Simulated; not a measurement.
**S: one candidate structure**

Aim: relax S from this start, samarium (9R) type (R-3m, No. 166), and see where it ends.

Computed with an electronic-structure code (DFT PBE, scalar-relativistic, plane waves, PAW, unless a step's input says otherwise).

**1. Starting point**

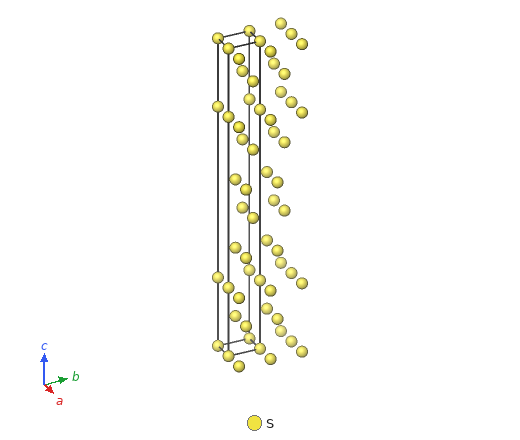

Start, viewed slightly off an axis; sulfur yellow. 2×2×1 cells are drawn. Atoms on the faces are drawn again on the opposite ones. The cell drawn here is the conventional one.

Coordinates:

```
S
1.0
     1.79331    1.03537    8.66697
    -1.79331    1.03537    8.66697
     0.00000   -2.07074    8.66697
S
3
Direct
  0.00000 0.00000 0.00000
  0.22222 0.22222 0.22222
  0.77778 0.77778 0.77778
```

**2. A first look at the start**

Input file input.yaml:

```yaml
crystal:
  lattice:
    - [1.7933131876, 1.0353698516, 8.6669701098]
    - [-1.7933131876, 1.0353698516, 8.6669701098]
    - [0.0, -2.0707397033, 8.6669701098]
  atoms:
    - { symbol: S, position: [0.0, 0.0, 0.0] }
    - { symbol: S, position: [0.22222, 0.22222, 0.22222] }
    - { symbol: S, position: [0.77778, 0.77778, 0.77778] }
basis:
  ecutwfc: 420
kpoints:
  mp_grid: { grid: [6, 6, 6] }
hamiltonian:
  xc: pbe
scf:
  occupations: { method: gaussian, width: 0.1 }
  lower_state_search: "off"
output:
  forces: true
  stress: true
  eigenvalues: true
```

Standard output, cut to the lines that bear on the results:

```text
[...]
SCF converged after 7 iterations
Free energy (F): -2699.098493 eV
[...]
E sigma→0 (E₀):  -2699.079609 eV
Entropy (-TS):   -0.037768 eV (-12.589 meV/atom)
Fermi energy:    0.570373 eV
[...]
--- Forces (eV/Å), atoms counted from 1 ---
  atom   1  S     -0.00000000     0.00000000     0.00000000
  atom   2  S      0.00000000     0.00000000    -0.01576166
  atom   3  S     -0.00000000    -0.00000000     0.01576166
[...]
--- Stress (GPa, compression-positive) ---
       -9.558859      -0.000000       0.000000
       -0.000000      -9.558859       0.000000
       -0.000000       0.000000     -12.181854
  P = ⅓ Tr σ = -10.4332 GPa (-104.332 kbar)
--- Band table (eV; the first three rows and the last of 32) ---
  k-point 0: bands = ["-11.4593", "-10.7363", "-10.7349", "-1.4211", "-1.4126", "1.1133", "1.1133", "1.1134", "1.1134", "1.4406", "1.4406", "1.4819", "8.0176"]
[...]
```

Wall time 1.3 s (1 thread of an x86-64 CPU, shared host); peak memory 0.36 GiB.

The probe gives pressure -10.4 GPa, largest force 0.02 eV/Å, gap on this mesh none (metal). Stress or forces are large, so a loose relaxation on a coarse mesh comes first.

**3. Rough relaxation on the coarse mesh**

Changes to input.yaml since step 2:

```diff
@@ -22 +22,6 @@
   eigenvalues: true
+relax:
+  adjacent_minimum: "off"
+  f_tol: 0.04
+  max_steps: 70
+  cell: { stress_tol: 0.4 }
```

Standard output:

```text
Warning: RAYON_NUM_THREADS=1 ignored (pool sized by the plan → 1); use --threads N
basis.fft_grid_basis auto: the FFT boxes are laid along the combinations [[1, 0, -1], [0, 1, -1], [0, 0, 1]] of the cell's own vectors, 3.587, 3.587 and 8.911 Å long. The dense box has 24×24×60 points. Along the cell's own vectors, as sized, it would have 60×60×60, 6.25 times as many. Of the 12 symmetry operations that the crystal satisfies within crystal.symmetry.tolerance (time reversal apart; of a slab, those that keep its plane) the dense box along the cell's own vectors carries 12, and the one as laid loses 8 of those. basis.fft_grid_basis: typed keeps the cell's own vectors: state it where this run's energies or levels are differenced outside the engine with another run's, or held beside a run that keeps those vectors.
Engine: dft, x86_64-unknown-linux-gnu
Pseudopotentials: kind: paw
Pseudopotential: S, paw, valence charge 6, recommended cutoff 420 eV (normal), S.paw
Functional definition: PBE
  parameter kappa = 0.804
  parameter beta = 0.06672455060314922
  exchange = pbe_x(kappa = kappa, mu = beta*pi^2/3)
  correlation = pbe_c(beta = beta)
Crystal: 3 atoms, lattice volume = 96.554 Å³
Basis set: ecut = 420 eV, 1841 PW (Γ), FFT grids on a1−a3, a2−a3, a3, exchange–correlation on 48×48×120 points (8 copies of the dense FFT grid, shifted against one another)
Bands: 13, of which v1, the nominal top of the filled ones, is band 9 counted from 1 (8 counted from 0)
Symmetry: 12 space group operations
Space group: R-3m (ITA 166), of the structure as read, at distance tolerance 4.6e-5 Å
k-points: 32 of 216
Non-local potential: S, projectors of the file, l = 0: 2, l = 1: 2, l = 2: 2
PAW form: soft (Blöchl's): semilocal exchange-correlation on the pseudo side does not see the compensation charge
PAW one-centre angular grid: S, 110 points (default); XC on 64 Gauss nodes
Initial density: superposition of atomic densities (neutral atoms: chi_scale 0, normalization atom), corrected by the library's trained network
Initial wavefunctions: pseudopotential atomic-orbital guess
Functional: x = pbe(κ = 0.804, μ = 0.2195149727645171), c = pbe(β = 0.06672455060314922)
SCF iter   1: F=—  HF=-2699.099624 eV  |F-HF|=—  |Δ(HF+E_count)|=         —  Δρ=3.50e-3  dr2=9.47e-3  ethr=1.77e-3  ⟨swp⟩=5.8  Hψ=2104  notcnv=0
preconditioner: auto → Kerker (q_TF=auto, 2.062 Å⁻¹)  [metal: Δε(μ)=0.038 eV  Ē_g=6.828 eV  σ=0.100 eV  W_gap=0.21  n_scr=10 (ndim 8)  ℏωp=16.0 eV  f_vac=0.000  D(μ)=7.41/eV (n_scr^D=76)]
SCF iter   2: F=—  HF=-2699.098029 eV  |F-HF|=—  |Δ(HF+E_count)|=   1.59e-3  Δρ=1.47e-3  dr2=2.21e-3  ethr=5.26e-5  ⟨swp⟩=1.7  Hψ=761  notcnv=0
SCF iter   3: F=—  HF=-2699.098186 eV  |F-HF|=—  |Δ(HF+E_count)|=   1.57e-4  Δρ=3.21e-4  dr2=1.08e-4  ethr=1.23e-5  ⟨swp⟩=2.2  Hψ=692  notcnv=0
SCF iter   4: F=—  HF=-2699.098317 eV  |F-HF|=—  |Δ(HF+E_count)|=   1.31e-4  Δρ=1.06e-4  dr2=1.84e-5  ethr=5.99e-7  ⟨swp⟩=2.9  Hψ=763  notcnv=0
SCF iter   5: F=—  HF=-2699.098492 eV  |F-HF|=—  |Δ(HF+E_count)|=   1.74e-4  Δρ=3.18e-5  dr2=2.10e-6  ethr=1.02e-7  ⟨swp⟩=2.1  Hψ=659  notcnv=0
SCF iter   6: F=—  HF=-2699.098493 eV  |F-HF|=—  |Δ(HF+E_count)|=   1.45e-6  Δρ=1.24e-5  dr2=1.96e-7  ethr=1.17e-8  ⟨swp⟩=2.5  Hψ=623  notcnv=0
SCF iter   7: F=-2699.098493 eV  HF=-2699.098493 eV  |F-HF|=6.45e-9  |Δ(HF+E_count)|=   2.14e-7  Δρ=2.61e-6  dr2=1.12e-8  ethr=5.56e-10  ⟨swp⟩=5.4  Hψ=1804  notcnv=0
SCF 1 converged in 7 iterations: F = -2699.098493 eV  dr2 = 1.12e-8
relax step   1: F+E_penalty+E_count = -2699.09849319 eV  Δ(F+E_penalty+E_count) = +0.000e0 eV  max|allowed force component| = 1.576e-2 eV/Å  Δτ_max = 0.0000 Å  P = -10.433 GPa  Ω = 96.554 Å³  (7 SCF iters, dr2 threshold 1.00e-7 eV, accepted)
Crystal: 3 atoms, lattice volume = 85.103 Å³
Basis set: ecut = 420 eV, 1653 PW (Γ), FFT grids on a1−a3, a2−a3, a3, exchange–correlation on 48×48×120 points (8 copies of the dense FFT grid, shifted against one another)
Initial density: handed on by an earlier stage of this run
Initial wavefunctions: those handed on with the density
iter 1 solved again at ethr=1.25e-5 eV; its pass at ethr=3.10e-3 eV (dr2=2.26e-3 eV) is discarded
SCF iter   1: F=—  HF=-2699.915582 eV  |F-HF|=—  |Δ(HF+E_count)|=         —  Δρ=1.66e-3  dr2=2.17e-3  ethr=1.25e-5  ⟨swp⟩=2.7  Hψ=3213  notcnv=0
preconditioner: auto → none  [metal: Δε(μ)=0.039 eV  Ē_g=7.142 eV  σ=0.100 eV  W_gap=0.21  n_scr=4 (ndim 8)  ℏωp=17.1 eV  f_vac=0.000  D(μ)=5.68/eV (n_scr^D=50)]
SCF iter   2: F=—  HF=-2699.915355 eV  |F-HF|=—  |Δ(HF+E_count)|=   2.27e-4  Δρ=5.15e-4  dr2=3.21e-4  ethr=1.20e-5  ⟨swp⟩=2.0  Hψ=689  notcnv=0
SCF iter   3: F=—  HF=-2699.915438 eV  |F-HF|=—  |Δ(HF+E_count)|=   8.22e-5  Δρ=1.44e-4  dr2=1.18e-5  ethr=1.78e-6  ⟨swp⟩=2.0  Hψ=607  notcnv=0
SCF iter   4: F=—  HF=-2699.915570 eV  |F-HF|=—  |Δ(HF+E_count)|=   1.33e-4  Δρ=6.13e-5  dr2=1.44e-5  ethr=6.53e-8  ⟨swp⟩=2.4  Hψ=664  notcnv=0
iter 5 did not close the SCF: its close was put off for the readings that it lacked (scf_convergence_deferred on its scf_iter line)
SCF iter   5: F=-2699.915571 eV  HF=-2699.915571 eV  |F-HF|=6.20e-8  |Δ(HF+E_count)|=   5.19e-7  Δρ=1.09e-5  dr2=1.41e-7  ethr=6.53e-8  ⟨swp⟩=1.1  Hψ=433  notcnv=0
SCF iter   6: F=-2699.915571 eV  HF=-2699.915571 eV  |F-HF|=7.13e-8  |Δ(HF+E_count)|=   1.78e-8  Δρ=4.99e-6  dr2=8.76e-8  ethr=7.83e-10  ⟨swp⟩=2.8  Hψ=1482  notcnv=0
SCF 2 converged in 6 iterations: F = -2699.915571 eV  dr2 = 8.76e-8
relax step   2: F+E_penalty+E_count = -2699.91557072 eV  Δ(F+E_penalty+E_count) = -8.171e-1 eV  max|allowed force component| = 4.443e-2 eV/Å  Δτ_max = 0.0020 Å  P = -11.935 GPa  Ω = 85.103 Å³  energy of the carried Pulay correction = +4.718e-5 eV  (6 SCF iters, dr2 threshold 3.00e-7 eV, accepted)
Crystal: 3 atoms, lattice volume = 75.020 Å³
Basis set: ecut = 420 eV, 1509 PW (Γ), FFT grids on a1−a3, a2−a3, a3, exchange–correlation on 48×48×120 points (8 copies of the dense FFT grid, shifted against one another)
iter 1 solved again at ethr=1.23e-5 eV; its pass at ethr=3.10e-3 eV (dr2=2.21e-3 eV) is discarded
SCF iter   1: F=—  HF=-2700.728436 eV  |F-HF|=—  |Δ(HF+E_count)|=         —  Δρ=1.66e-3  dr2=2.02e-3  ethr=1.23e-5  ⟨swp⟩=2.8  Hψ=3199  notcnv=0
preconditioner: auto → none  [metal: Δε(μ)=0.004 eV  Ē_g=7.491 eV  σ=0.100 eV  W_gap=0.02  n_scr=4 (ndim 8)  ℏωp=18.2 eV  f_vac=0.000  D(μ)=4.47/eV (n_scr^D=44)]
SCF iter   2: F=—  HF=-2700.728360 eV  |F-HF|=—  |Δ(HF+E_count)|=   7.54e-5  Δρ=5.71e-4  dr2=3.86e-4  ethr=1.12e-5  ⟨swp⟩=1.0  Hψ=416  notcnv=0
SCF iter   3: F=—  HF=-2700.728424 eV  |F-HF|=—  |Δ(HF+E_count)|=   6.35e-5  Δρ=1.38e-4  dr2=1.42e-5  ethr=2.14e-6  ⟨swp⟩=1.0  Hψ=416  notcnv=0
SCF iter   4: F=—  HF=-2700.728437 eV  |F-HF|=—  |Δ(HF+E_count)|=   1.31e-5  Δρ=4.15e-5  dr2=5.91e-6  ethr=7.91e-8  ⟨swp⟩=2.6  Hψ=678  notcnv=0
iter 5 did not close the SCF: its close was put off for the readings that it lacked (scf_convergence_deferred on its scf_iter line)
SCF iter   5: F=-2700.728437 eV  HF=-2700.728437 eV  |F-HF|=7.36e-9  |Δ(HF+E_count)|=   2.65e-8  Δρ=1.31e-5  dr2=1.28e-7  ethr=3.28e-8  ⟨swp⟩=1.0  Hψ=416  notcnv=0
SCF iter   6: F=-2700.728437 eV  HF=-2700.728437 eV  |F-HF|=3.52e-8  |Δ(HF+E_count)|=   5.64e-8  Δρ=5.12e-6  dr2=5.65e-8  ethr=7.10e-10  ⟨swp⟩=2.0  Hψ=1457  notcnv=0
SCF 3 converged in 6 iterations: F = -2700.728437 eV  dr2 = 5.65e-8
relax step   3: F+E_penalty+E_count = -2700.72843698 eV  Δ(F+E_penalty+E_count) = -8.129e-1 eV  max|allowed force component| = 9.164e-2 eV/Å  Δτ_max = 0.0043 Å  P = -12.847 GPa  Ω = 75.020 Å³  energy of the carried Pulay correction = +9.393e-5 eV  (6 SCF iters, dr2 threshold 3.00e-7 eV, accepted)
[... from here on, the SCF cycles and remarks between the steps are left out ...]
relax step   4: F+E_penalty+E_count = -2701.45500148 eV  Δ(F+E_penalty+E_count) = -7.266e-1 eV  max|allowed force component| = 1.513e-1 eV/Å  Δτ_max = 0.0088 Å  P = -12.692 GPa  Ω = 66.740 Å³  energy of the carried Pulay correction = +1.365e-4 eV  (6 SCF iters, dr2 threshold 3.00e-7 eV, accepted)
relax step   5: F+E_penalty+E_count = -2702.07771101 eV  Δ(F+E_penalty+E_count) = -6.227e-1 eV  max|allowed force component| = 3.151e-1 eV/Å  Δτ_max = 0.0171 Å  P = -11.363 GPa  Ω = 60.372 Å³  energy of the carried Pulay correction = +1.719e-4 eV  (6 SCF iters, dr2 threshold 3.00e-7 eV, accepted)
relax step   6: F+E_penalty+E_count = -2702.63405355 eV  Δ(F+E_penalty+E_count) = -5.563e-1 eV  max|allowed force component| = 5.995e-1 eV/Å  Δτ_max = 0.0309 Å  P = -9.103 GPa  Ω = 55.849 Å³  energy of the carried Pulay correction = +1.983e-4 eV  (6 SCF iters, dr2 threshold 3.00e-7 eV, accepted)
relax step   7: F+E_penalty+E_count = -2703.15375396 eV  Δ(F+E_penalty+E_count) = -5.197e-1 eV  max|allowed force component| = 6.522e-1 eV/Å  Δτ_max = 0.0687 Å  P = -4.861 GPa  Ω = 51.974 Å³  energy of the carried Pulay correction = +2.221e-4 eV  (6 SCF iters, dr2 threshold 3.00e-7 eV, accepted)
relax step   8: F+E_penalty+E_count = -2703.43582806 eV  Δ(F+E_penalty+E_count) = -2.821e-1 eV  max|allowed force component| = 5.944e-1 eV/Å  Δτ_max = 0.0636 Å  P = +0.959 GPa  Ω = 49.394 Å³  energy of the carried Pulay correction = +2.379e-4 eV  (6 SCF iters, dr2 threshold 3.00e-7 eV, accepted)
relax step   9: F+E_penalty+E_count = -2703.65607213 eV  Δ(F+E_penalty+E_count) = -2.202e-1 eV  max|allowed force component| = 1.055e0 eV/Å  Δτ_max = 0.0698 Å  P = +3.076 GPa  Ω = 49.152 Å³  energy of the carried Pulay correction = +2.376e-4 eV  (6 SCF iters, dr2 threshold 3.00e-7 eV, accepted)
relax step  10: F+E_penalty+E_count = -2703.88299849 eV  Δ(F+E_penalty+E_count) = -2.269e-1 eV  max|allowed force component| = 9.709e-1 eV/Å  Δτ_max = 0.1735 Å  P = +3.357 GPa  Ω = 50.111 Å³  energy of the carried Pulay correction = +2.285e-4 eV  (6 SCF iters, dr2 threshold 3.00e-7 eV, accepted)
relax step  11: F+E_penalty+E_count = -2704.11305066 eV  Δ(F+E_penalty+E_count) = -2.301e-1 eV  max|allowed force component| = 9.332e-1 eV/Å  Δτ_max = 0.2000 Å  P = +0.613 GPa  Ω = 52.279 Å³  energy of the carried Pulay correction = +2.139e-4 eV  (6 SCF iters, dr2 threshold 3.00e-7 eV, accepted)
relax step  12: F+E_penalty+E_count = -2704.32286404 eV  Δ(F+E_penalty+E_count) = -2.098e-1 eV  max|allowed force component| = 7.054e-1 eV/Å  Δτ_max = 0.1938 Å  P = +0.532 GPa  Ω = 53.600 Å³  energy of the carried Pulay correction = +2.055e-4 eV  (6 SCF iters, dr2 threshold 3.00e-7 eV, accepted)
relax step  13: F+E_penalty+E_count = -2704.50028911 eV  Δ(F+E_penalty+E_count) = -1.774e-1 eV  max|allowed force component| = 2.386e-1 eV/Å  Δτ_max = 0.1952 Å  P = +0.793 GPa  Ω = 55.401 Å³  energy of the carried Pulay correction = +1.949e-4 eV  (6 SCF iters, dr2 threshold 3.00e-7 eV, accepted)
relax step  14: F+E_penalty+E_count = -2704.57605209 eV  Δ(F+E_penalty+E_count) = -7.576e-2 eV  max|allowed force component| = 2.036e-1 eV/Å  Δτ_max = 0.1121 Å  P = +1.547 GPa  Ω = 56.707 Å³  energy of the carried Pulay correction = +1.887e-4 eV  (6 SCF iters, dr2 threshold 3.00e-7 eV, accepted)
relax step  15: F+E_penalty+E_count = -2704.59770214 eV  Δ(F+E_penalty+E_count) = -2.165e-2 eV  max|allowed force component| = 2.491e-1 eV/Å  Δτ_max = 0.1308 Å  P = +2.377 GPa  Ω = 58.824 Å³  energy of the carried Pulay correction = +1.758e-4 eV  (6 SCF iters, dr2 threshold 3.00e-7 eV, accepted)
relax step  16: F+E_penalty+E_count = -2704.62224144 eV  Δ(F+E_penalty+E_count) = -2.454e-2 eV  max|allowed force component| = 7.900e-2 eV/Å  Δτ_max = 0.0799 Å  P = +0.698 GPa  Ω = 62.508 Å³  energy of the carried Pulay correction = +1.549e-4 eV  (6 SCF iters, dr2 threshold 3.00e-7 eV, accepted)
relax step  17: F+E_penalty+E_count = -2704.62568669 eV  Δ(F+E_penalty+E_count) = -3.445e-3 eV  max|allowed force component| = 2.024e-2 eV/Å  Δτ_max = 0.0300 Å  P = +0.014 GPa  Ω = 64.161 Å³  energy of the carried Pulay correction = +1.458e-4 eV  (5 SCF iters, dr2 threshold 3.00e-7 eV, accepted)
relax step  18: F+E_penalty+E_count = -2704.62671736 eV  Δ(F+E_penalty+E_count) = -1.031e-3 eV  max|allowed force component| = 5.707e-6 eV/Å  Δτ_max = 0.0386 Å  P = +0.057 GPa  Ω = 65.374 Å³  energy of the carried Pulay correction = +1.393e-4 eV  (7 SCF iters, accepted)
Basis set: ecut = 420 eV, 1287 PW (Γ), FFT grids on a1−a3, a2−a3, a3, exchange–correlation on 48×48×96 points (8 copies of the dense FFT grid, shifted against one another)
Initial wavefunctions: pseudopotential atomic-orbital guess (no wavefunctions were taken with the density)
iter 1 solved again at ethr=6.81e-7 eV; its pass at ethr=3.10e-3 eV (dr2=1.23e-4 eV) is discarded
SCF iter   1: F=—  HF=-2704.626146 eV  |F-HF|=—  |Δ(HF+E_count)|=         —  Δρ=9.58e-5  dr2=4.37e-7  ethr=6.81e-7  ⟨swp⟩=3.2  Hψ=3922  notcnv=0
preconditioner: auto → none  [insulator: Δε(μ)=0.540 eV  Ē_g=9.738 eV  σ=0.100 eV  W_gap=1.00  n_scr=10 (ndim 8)  ℏωp=19.5 eV  f_vac=0.056  D(μ)=0.00/eV (n_scr^D=0)  ε∞_Penn≈5.0]
SCF iter   2: F=—  HF=-2704.626147 eV  |F-HF|=—  |Δ(HF+E_count)|=   2.65e-7  Δρ=4.84e-5  dr2=1.21e-7  ethr=2.43e-9  ⟨swp⟩=2.3  Hψ=707  notcnv=0
SCF iter   3: F=—  HF=-2704.626147 eV  |F-HF|=—  |Δ(HF+E_count)|=   9.74e-7  Δρ=1.29e-5  dr2=3.38e-7  ethr=6.73e-10  ⟨swp⟩=2.1  Hψ=672  notcnv=0  recentre
SCF iter   4: F=-2704.626147 eV  HF=-2704.626147 eV  |F-HF|=1.10e-10  |Δ(HF+E_count)|=   6.45e-8  Δρ=9.66e-7  dr2=1.43e-10  ethr=1.07e-11  ⟨swp⟩=4.1  Hψ=1991  notcnv=0
SCF 19 converged in 4 iterations: F = -2704.626147 eV  dr2 = 1.43e-10
relax step  19: F+E_penalty+E_count = -2704.62614741 eV  Δ(F+E_penalty+E_count) = +5.699e-4 eV  max|allowed force component| = 2.056e-4 eV/Å  Δτ_max = 0.0000 Å  P = +0.061 GPa  Ω = 65.374 Å³  stress off target by 8.19e-2 GPa  SCF on the basis re-selected at this cell (its energy is not comparable with the rows above)  (4 SCF iters)
basis re-selected at this cell: Δ(F+E_penalty+E_count) = +5.699e-4 eV, ΔP = +0.004 GPa vs the last step (what re-selecting the basis moved, of the pressure what is left beyond the Pulay correction that the steps carried, after the strain that the cell walked since its last selection, with what the two solves' SCF thresholds leave and, on support functions, any second-order correction that the steps lacked; it is no measure of the basis error at this ecutwfc). The dense FFT grid was sized anew with the basis: this SCF ran on 24×24×48 points, the steps before it on 24×24×60, so part of this shift can come from that change (see relax.cell in the input reference). This SCF's stress stands 8.19e-2 GPa from its target on what of the cell is left free (relax.cell.stress_tol is 4.00e-1 GPa) and its largest allowed force component is 2.06e-4 eV/Å (relax.f_tol is 4.00e-2 eV/Å): within both
SCF converged after 4 iterations
Free energy (F): -2704.626147 eV
Harris-Foulkes:  -2704.626147 eV  (|F-HF|=1.10e-10)
Internal energy: -2704.626146 eV  (E = F + TS)
E sigma→0 (E₀):  -2704.626147 eV
Entropy (-TS):   -0.000001 eV (-0.000 meV/atom)
Fermi energy:    5.252589 eV
--- Per-component energies (eV) ---
  E_band       = -28.175961
  E_kinetic    = 313.532633
  E_local      = -569.860684  (includes V_loc(G=0)·N_el)
  E_nonlocal   = 88.409535
  E_hartree    = 206.580213
  E_xc         = -288.498758
  E_vxc        = -258.649761  (∫ρ·V_xc dr)
  E_paw        = -1800.419641  (= ΣΔE_a)
  E_vpaw       = -14.768043  (= ΣTr[D̂ρ^β])
  E_aug_tail   = 0.000004  (compensation charges beyond the density's cutoff)
  E_ewald      = -654.369449
  E_smearing   = -0.000001  (= −TS)
  E_closure    = -0.000000  (closes the sum)
  Σ components = -2704.626147   (vs F -2704.626147, Δ=0.00e0)
--- Forces (eV/Å), atoms counted from 1 ---
  atom   1  S     -0.00000000     0.00000000    -0.00000000
  atom   2  S     -0.00000000     0.00000000    -0.00020563
  atom   3  S      0.00000000    -0.00000000     0.00020563
  max |Σ_I F_I| component: 6.47e-32 eV/Å
--- Stress (GPa, compression-positive) ---
        0.049882       0.000000      -0.000000
        0.000000       0.049882      -0.000000
       -0.000000      -0.000000       0.081949
  P = ⅓ Tr σ = 0.0606 GPa (0.606 kbar)
--- Band table (eV; the first three rows and the last of 32) ---
  k-point 0: bands = ["-12.2170", "-8.1830", "-4.2133", "1.4924", "1.4924", "2.4752", "3.3630", "3.8336", "3.8336", "5.8972", "6.5517", "6.5517", "11.1208"]
  k-point 1: bands = ["-11.8502", "-7.9373", "-4.6069", "-0.0574", "0.8686", "1.5933", "3.1235", "4.0083", "4.8902", "5.9253", "6.8198", "7.2337", "11.2819"]
  k-point 2: bands = ["-10.8149", "-7.5104", "-5.9046", "-1.3564", "0.0594", "0.4962", "3.0811", "3.7476", "3.7955", "6.7370", "7.4687", "7.9819", "10.4146"]
  k-point 31: bands = ["-12.2044", "-8.2764", "-3.9700", "1.4866", "1.4866", "1.7604", "3.8542", "3.8542", "4.0387", "5.5004", "6.5288", "6.5288", "12.4635"]
--- Relaxed structure (18 steps of the walk, 18 accepted, 1 SCFs on fresh bases) ---
  F+E_penalty+E_count = -2704.62614741 eV   max|allowed force component| = 2.056e-4 eV/Å   (the final SCF, on the basis selected at the relaxed cell)
  cell:  # Å, volume = 65.3739 Å³
    - [1.710141047812528, 0.987350394294383, 6.452830060346299]
    - [-1.710141047812528, 0.987350394294383, 6.452830060346299]
    - [-2.3048200677937238e-33, -1.9747007886259929, 6.452830060340602]
  atoms:
    - { symbol: S, position: [-1.111963295398057e-18, -1.1119632953980578e-18, -1.1119632953654938e-18] }
    - { symbol: S, position: [0.26176641267618167, 0.26176641267618167, 0.2617664126761817] }
    - { symbol: S, position: [0.7382335873238185, 0.7382335873238185, 0.7382335873238185] }
```

It took 23 s on 1 thread of an x86-64 CPU, shared host; peak memory 0.38 GiB.

Relaxation path:

| step | energy from step 1 (eV/cell) | largest force component (eV/Å) | pressure (GPa) | volume (Å³) |
| --- | --- | --- | --- | --- |
| 1 | 0.0000 | 0.0158 | -10.43 | 96.55 |
| 2 | -0.8171 | 0.0444 | -11.94 | 85.10 |
| 3 | -1.6299 | 0.0916 | -12.85 | 75.02 |
| 4 | -2.3565 | 0.1513 | -12.69 | 66.74 |
| 5 | -2.9792 | 0.3151 | -11.36 | 60.37 |
| 6 | -3.5356 | 0.5995 | -9.10 | 55.85 |
| 7 | -4.0553 | 0.6522 | -4.86 | 51.97 |
| 8 | -4.3373 | 0.5944 | 0.96 | 49.39 |
| 9 | -4.5576 | 1.0545 | 3.08 | 49.15 |
| 10 | -4.7845 | 0.9709 | 3.36 | 50.11 |
| 11 | -5.0146 | 0.9332 | 0.61 | 52.28 |
| 12 | -5.2244 | 0.7054 | 0.53 | 53.60 |
| 13 | -5.4018 | 0.2386 | 0.79 | 55.40 |
| 14 | -5.4776 | 0.2036 | 1.55 | 56.71 |
| 15 | -5.4992 | 0.2491 | 2.38 | 58.82 |
| 16 | -5.5237 | 0.0790 | 0.70 | 62.51 |
| 17 | -5.5272 | 0.0202 | 0.01 | 64.16 |
| 18 | -5.5282 | 0.0000 | 0.06 | 65.37 |
| 19 | -5.5277 | 0.0002 | 0.06 | 65.37 |

Step 1 is the start. Step 19 repeats the geometry before it on a plane-wave basis chosen anew for that cell, so its energy need not be comparable with the rows above.

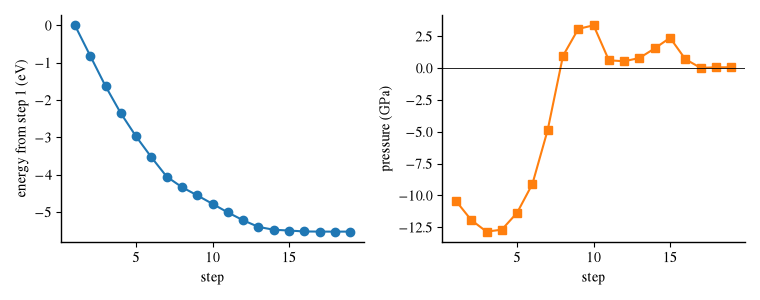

Energy and pressure along the relaxation.

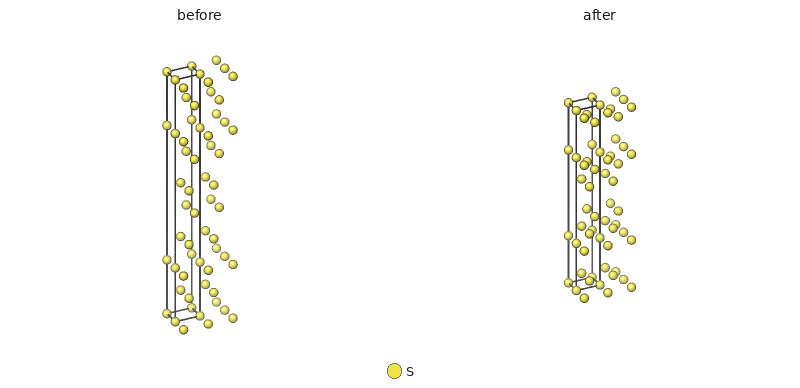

Before and after, at one scale.

Lengths and angles in the start's conventional setting:

|  | before | after | change |
| --- | --- | --- | --- |
| a (Å) | 3.587 | 3.420 | -4.6 % |
| b (Å) | 3.587 | 3.420 | -4.6 % |
| c (Å) | 26.001 | 19.358 | -25.5 % |
| volume (Å³/atom) | 32.18 | 21.79 | -32.3 % |
| shortest distance (Å) | 3.554 | 2.412 | -32.1 % |
| space group (0.01 Å) | R-3m | R-3m | same |

The run keeps the 12 symmetry operations of the start, so it could not have lowered the symmetry.

(Continued in part 2 of 2.)
